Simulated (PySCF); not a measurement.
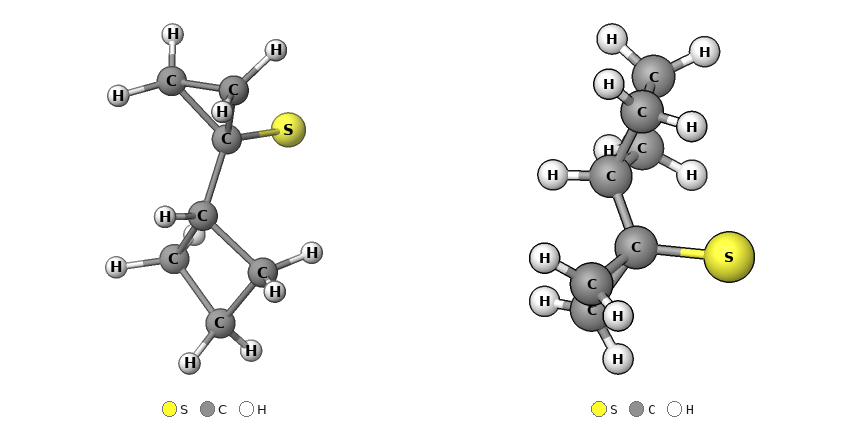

The same structure drawn twice, from different directions.

State: charge −1, singlet. The geometry was computed by an optimisation with GFN2-xTB. No frequency run is at hand to confirm it as a minimum.

**Give the formula.**

C7H11S(-), 19 atoms: 7 carbon, 11 hydrogen and 1 sulfur.

**Give a SMILES string for it.**

[S-]C1(C2CCC2)CC1

The parts below concern this one geometry. Atoms keep their numbers from picture to picture.

Symmetry

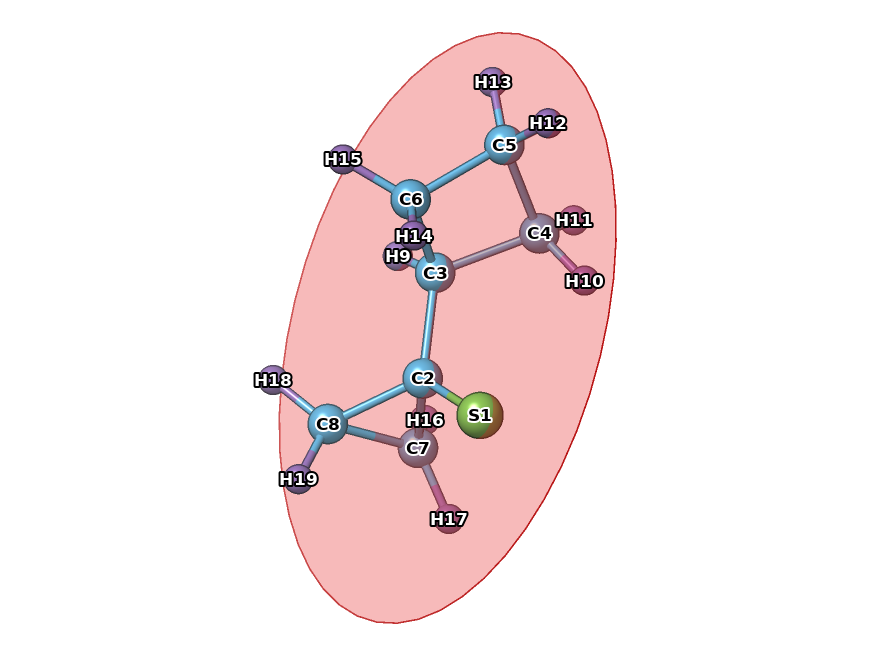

A disc through the centre of mass is drawn in. Distant atoms are faded towards the background colour. No frequency run is at hand to confirm it as a minimum.

**Is the plane of the disc a mirror plane of the structure?**

Yes. The reflection leaves S1, C2, C3, C5, H9, H12, H13 in place and moves C4 ↔ C6; C7 ↔ C8; H10 ↔ H14; H11 ↔ H15; H16 ↔ H18; H17 ↔ H19. The point group is Cs.

NMR shielding

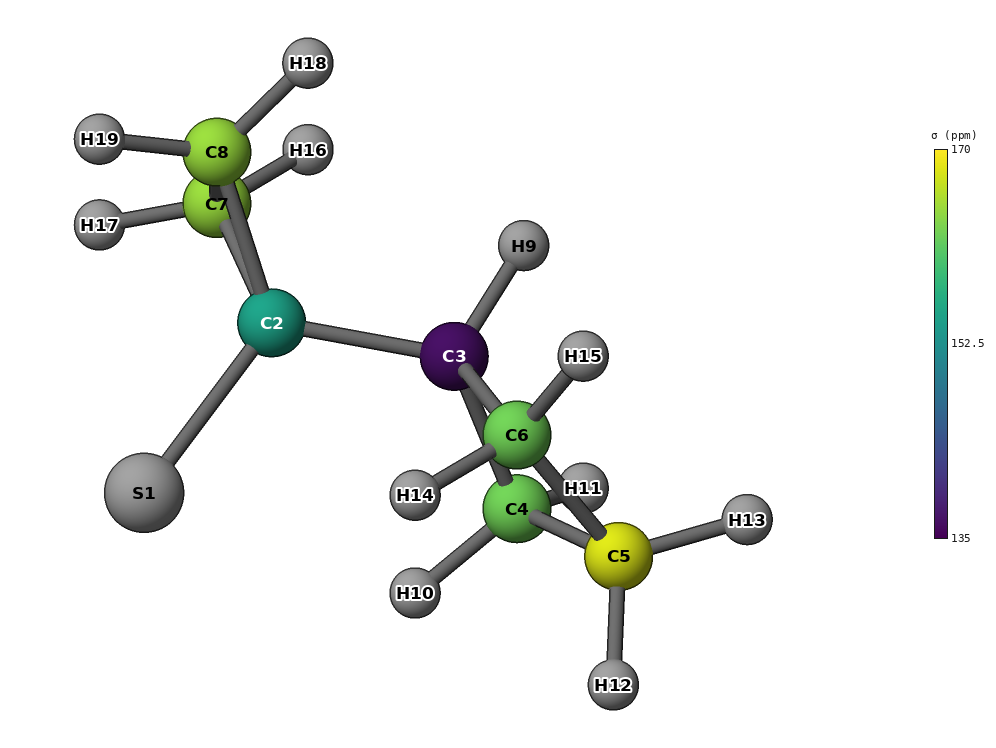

Atoms are coloured by their isotropic NMR shieldings (C only, the others grey). No frequency run is at hand to confirm it as a minimum. Method: GIAO PBE0/pcSseg-1 NMR shielding, non-relativistic, gas phase (PySCF 2.14.0).

**Which C atom is the most shielded (lowest chemical shift)?**

C5 (168.0 ppm).

**Which C atom is the least shielded (highest chemical shift)?**

C3 (136.5 ppm).

**How wide is the range of C shifts?**

31.5 ppm.

List the isotropic NMR shieldings of the C atoms.

| atom | σ (ppm) |
| --- | --- |
| C2 | 155.0 |
| C3 | 136.5 |
| C4 | 162.4 |
| C5 | 168.0 |
| C6 | 162.5 |
| C7 | 164.6 |
| C8 | 164.6 |

Electronic properties

No frequency run is at hand to confirm it as a minimum. Properties computed with PBE0/def2-SVPD, gas phase (PySCF 2.14.0).

**Give the HOMO energy (Kohn–Sham orbital) at this level.**

−0.14 eV.

**Estimate the mean static polarisability.**

121.4 bohr³.

Quadrupole coupling

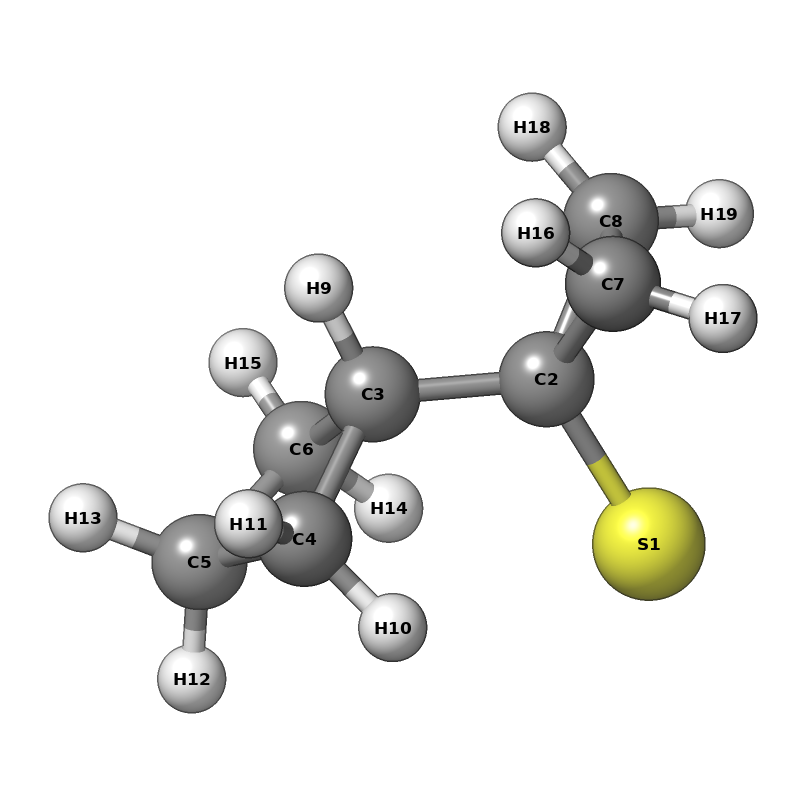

No frequency run is at hand to confirm it as a minimum. Electric field gradients from the ground-state density, PBE0/pcSseg-1 (PySCF 2.14.0), non-relativistic apart from any core potentials.

Give the largest field-gradient component, the quadrupole coupling constant and the asymmetry for 33S at S1 (Q = −67.81 mb), 2H at H9 (Q = 2.86 mb), 2H at H10 (Q = 2.86 mb), 2H at H11 (Q = 2.86 mb), 2H at H12 (Q = 2.86 mb).

```csv
atom,V_zz (a.u.),e²qQ/h (MHz),η
S1,2.808,−44.7,0.05
H9,0.301,0.202,0.03
H10,0.297,0.199,0.03
H11,0.318,0.214,0.01
H12,0.316,0.212,0.00
```

Wall-clock times with 19 atoms in the input: PBE0/pcSseg-1 NMR shielding, 40 s; TDDFT PBE0/def2-SVPD, 48 s. They ran on one thread of Intel Xeon Platinum 8488C. Each time covers all that its run computed. The hosts were shared with other jobs.
